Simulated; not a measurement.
# AlH₃ seen along its three axes

AlH₃ in the tetragonal space group I4/mcm; a = 4.654 Å and c = 6.846 Å. Cell and atoms were relaxed with PBEsol.

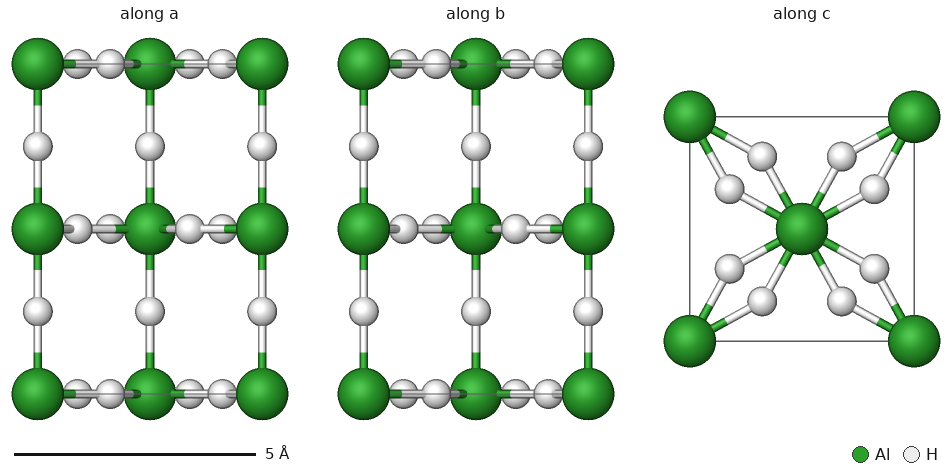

Down c the outline of the cell is a square, 4.65 Å on a side. The other two views show the cell's height c = 6.85 Å.

Atoms that lie behind one another merge in such a view: the 37 balls drawn show at 27 places down a, 27 places down b and 13 places down c.

The structure was constructed for the calculation and doesn't come from an experiment.

Measured cost: 1.8 s on 4 threads of Arm Neoverse V2, shared host (cell relaxation, PBEsol, AlH3, 8 atoms, k-mesh 8×8×8, cutoff 420 eV).
